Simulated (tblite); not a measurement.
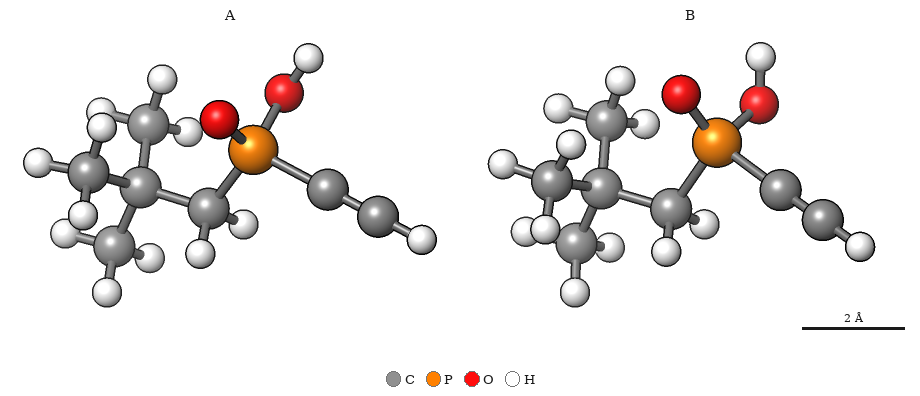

Two geometries of C₇H₁₃O₂P, drawn at one scale. One is the start of a relaxation, the other its converged end. The picture is a ball-and-stick view, seen at a tilt.

Theory: tblite, GFN2-xTB geometry optimisation, gas phase. 

> Which one is relaxed?

Structure B is the relaxed one. After 122 geometry steps the energy has fallen by 28.0 kJ/mol. The atom that moves furthest after the best rigid fit is an O atom (0.69 Å). Largest moves by element: O 0.69 Å, H 0.64 Å, C 0.38 Å, P 0.22 Å. Among the contacts that change: C–P 1.778 → 1.831 Å, C–H 1.108 → 1.088 Å, O–P 1.487 → 1.468 Å, C–C 1.216 → 1.200 Å. Among the angles between lasting bonds that change: C–P–O 105.1° → 113.6°, C–P–C 109.2° → 102.0°, P–O–H 112.1° → 108.4°. Groups turn about O–P by about 35°.
